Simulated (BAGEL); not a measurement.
# SiNH4ClO (SMILES N[SiH](O)Cl) at HF/STO-3G (density fitting with qzvpp-jkfit)

Aim: the vertical ionisation energy of SiNH4ClO at HF/STO-3G (density fitting with qzvpp-jkfit), from 2 runs. 

The results are computed with BAGEL 1.2.2.

2 further runs of the same task are left out: 2 set aside as unsound or not needed.

**1. The system as given**

SiNH4ClO has 8 atoms, charge 0, and is taken as a singlet. As SMILES, `N[SiH](O)Cl`. The shape is that of a PBE0-D4/def2-TZVP optimisation. This is one conformer, not always the lowest.

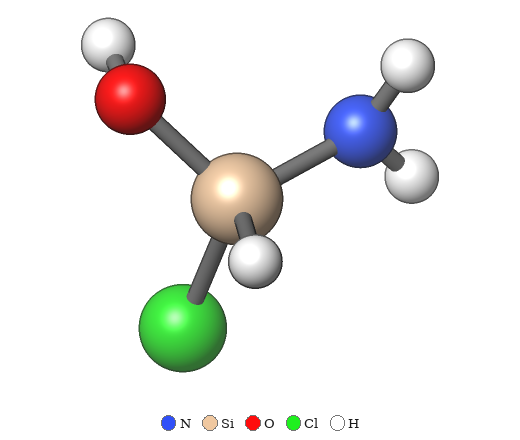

Viewed from a chosen angle; nitrogen blue, silicon light orange, oxygen red, chlorine green, hydrogen white.

**2. A single-point energy at HF/STO-3G (density fitting with qzvpp-jkfit)**

Input file job.json:

```json
{ "bagel": [

{
  "title": "molecule",
  "basis": "sto-3g",
  "df_basis": "qzvpp-jkfit",
  "angstrom": true,
  "geometry": [
    { "atom": "N", "xyz": [   -0.749800,    0.885600,   -0.289000 ] },
    { "atom": "Si", "xyz": [    0.524400,   -0.226200,   -0.115300 ] },
    { "atom": "O", "xyz": [    0.551300,   -0.861300,    1.386900 ] },
    { "atom": "Cl", "xyz": [    0.173100,   -1.641600,   -1.566900 ] },
    { "atom": "H", "xyz": [   -1.217200,    0.998000,   -1.172700 ] },
    { "atom": "H", "xyz": [   -0.806900,    1.712400,    0.283000 ] },
    { "atom": "H", "xyz": [    1.896700,    0.277200,   -0.308600 ] },
    { "atom": "H", "xyz": [   -0.279500,   -1.201200,    1.726700 ] }
  ]
},
{ "title": "hf" },
{ "title": "print", "file": "orbitals.molden", "orbitals": true }

]}
```

The run is started by

```bash
$ BAGEL_NUM_THREADS=1 BAGEL job.json > job.out
```

Standard output:

```text
* using 1 threads per process

  ===============================================================
  ===============================================================

  *** Geometry ***

  { "atom" : "N", "xyz" : [     -1.416917,      1.673541,     -0.546131 ] },
  { "atom" : "Si", "xyz" : [      0.990972,     -0.427456,     -0.217885 ] },
  { "atom" : "O", "xyz" : [      1.041806,     -1.627621,      2.620861 ] },
  { "atom" : "Cl", "xyz" : [      0.327112,     -3.102174,     -2.961012 ] },
  { "atom" : "H", "xyz" : [     -2.300175,      1.885947,     -2.216082 ] },
  { "atom" : "H", "xyz" : [     -1.524820,      3.235967,      0.534792 ] },
  { "atom" : "H", "xyz" : [      3.584244,      0.523832,     -0.583169 ] },
  { "atom" : "H", "xyz" : [     -0.528178,     -2.269939,      3.262990 ] },

  Number of auxiliary basis functions:      482

  Since a DF basis is specified, we compute 2- and 3-index integrals:
    o Being stored without compression. Storage requirement is 0.004 GB

  Number of basis functions:       32
  Number of electrons      :       50

    * METHOD: MOLECULE                             0.17

  *** RHF ***

  === Nuclear Repulsion ===
   228.7590917734

      * DIIS with orbital gradients will be used.

  === RHF iteration (sto-3g) ===
      0       -870.10335425          0.01410020           0.03
      1       -870.17735548          0.00305775           0.02
      2       -870.18104551          0.00063155           0.02
      3       -870.18129946          0.00009747           0.02
      4       -870.18130654          0.00002554           0.02
      5       -870.18130704          0.00000655           0.02
      6       -870.18130708          0.00000124           0.02
      7       -870.18130708          0.00000028           0.02
      8       -870.18130708          0.00000006           0.02
      9       -870.18130708          0.00000002           0.02
     10       -870.18130708          0.00000001           0.02
    * SCF iteration converged.

    * Permanent dipole moment:
           (    0.255747,    -1.041406,    -0.498044) a.u.

    * METHOD: HF                                   0.36

    * METHOD: PRINT                                0.00

  ===============================================================
```

Wall time 0.66 s (1 thread of Arm Neoverse V1, shared host).

**3. The doublet cation**

Input file hf.json:

```json
{ "bagel": [

{
  "title": "molecule",
  "basis": "sto-3g",
  "df_basis": "qzvpp-jkfit",
  "angstrom": true,
  "geometry": [
    { "atom": "N", "xyz": [   -0.749800,    0.885600,   -0.289000 ] },
    { "atom": "Si", "xyz": [    0.524400,   -0.226200,   -0.115300 ] },
    { "atom": "O", "xyz": [    0.551300,   -0.861300,    1.386900 ] },
    { "atom": "Cl", "xyz": [    0.173100,   -1.641600,   -1.566900 ] },
    { "atom": "H", "xyz": [   -1.217200,    0.998000,   -1.172700 ] },
    { "atom": "H", "xyz": [   -0.806900,    1.712400,    0.283000 ] },
    { "atom": "H", "xyz": [    1.896700,    0.277200,   -0.308600 ] },
    { "atom": "H", "xyz": [   -0.279500,   -1.201200,    1.726700 ] }
  ]
},
{ "title": "uhf", "charge": 1, "nopen": 1 },
{ "title": "print", "file": "orbitals.molden", "orbitals": true }

]}
```

The run is started by

```bash
$ BAGEL_NUM_THREADS=1 BAGEL hf.json > hf.out
```

Standard output:

```text
* using 1 threads per process

  ===============================================================
  ===============================================================

  *** Geometry ***

  { "atom" : "N", "xyz" : [     -1.416917,      1.673541,     -0.546131 ] },
  { "atom" : "Si", "xyz" : [      0.990972,     -0.427456,     -0.217885 ] },
  { "atom" : "O", "xyz" : [      1.041806,     -1.627621,      2.620861 ] },
  { "atom" : "Cl", "xyz" : [      0.327112,     -3.102174,     -2.961012 ] },
  { "atom" : "H", "xyz" : [     -2.300175,      1.885947,     -2.216082 ] },
  { "atom" : "H", "xyz" : [     -1.524820,      3.235967,      0.534792 ] },
  { "atom" : "H", "xyz" : [      3.584244,      0.523832,     -0.583169 ] },
  { "atom" : "H", "xyz" : [     -0.528178,     -2.269939,      3.262990 ] },

  Number of auxiliary basis functions:      482

  Since a DF basis is specified, we compute 2- and 3-index integrals:
    o Being stored without compression. Storage requirement is 0.004 GB

  Number of basis functions:       32
  Number of electrons      :       50

    * METHOD: MOLECULE                             0.17

  *** Open-shell HF ***

  === Nuclear Repulsion ===
   228.7590917734

      * DIIS with orbital gradients will be used.

  === UHF iteration (sto-3g) ===
      0       -869.79331838          0.03364813           0.05
      1       -869.91519634          0.01125098           0.05
      2       -869.92760382          0.00400356           0.05
      3       -869.92938567          0.00105532           0.05
      4       -869.92985728          0.00026656           0.05
      5       -869.92990991          0.00014474           0.04
      6       -869.92992684          0.00006957           0.05
      7       -869.92992999          0.00002302           0.05
      8       -869.92993041          0.00000481           0.05
      9       -869.92993054          0.00000194           0.05
     10       -869.92993058          0.00000079           0.05
     11       -869.92993059          0.00000028           0.05
     12       -869.92993059          0.00000015           0.05
     13       -869.92993059          0.00000007           0.05
     14       -869.92993059          0.00000003           0.05
     15       -869.92993059          0.00000001           0.05
     16       -869.92993059          0.00000001           0.05
    * SCF iteration converged.

    * S^2 (UHF) is 0.7606

    * Permanent dipole moment:
           (    1.515369,    -3.192036,    -0.680549) a.u.

    * METHOD: UHF                                  0.90

    * METHOD: PRINT                                0.00

  ===============================================================
```

Run time: 1.2 s. Hardware: 1 thread of Arm Neoverse V1, shared host.

**4. What came out**

Level: HF/STO-3G (density fitting with qzvpp-jkfit).

| quantity | value |
| --- | --- |
| singlet SiNH4ClO: total energy | -870.18131 Eh |
| singlet SiNH4ClO: dipole moment | 3.01 D |
| singlet SiNH4ClO: HOMO energy | -9.21 eV |
| singlet SiNH4ClO: LUMO energy | 9.90 eV |
| singlet SiNH4ClO: HOMO–LUMO gap | 19.11 eV |
| doublet cation: total energy | -869.92993 Eh |
| doublet cation: ⟨S²⟩ | 0.761 |
| vertical ionisation energy (to the doublet cation) | 6.840 eV |

**Reading.** Removing an electron at fixed nuclei costs 6.84 eV (158 kcal/mol). The negative HOMO energy of the first species, 9.21 eV, lies 2.37 eV above that difference. In a minimal basis such a difference can be off by several eV, whatever the method.
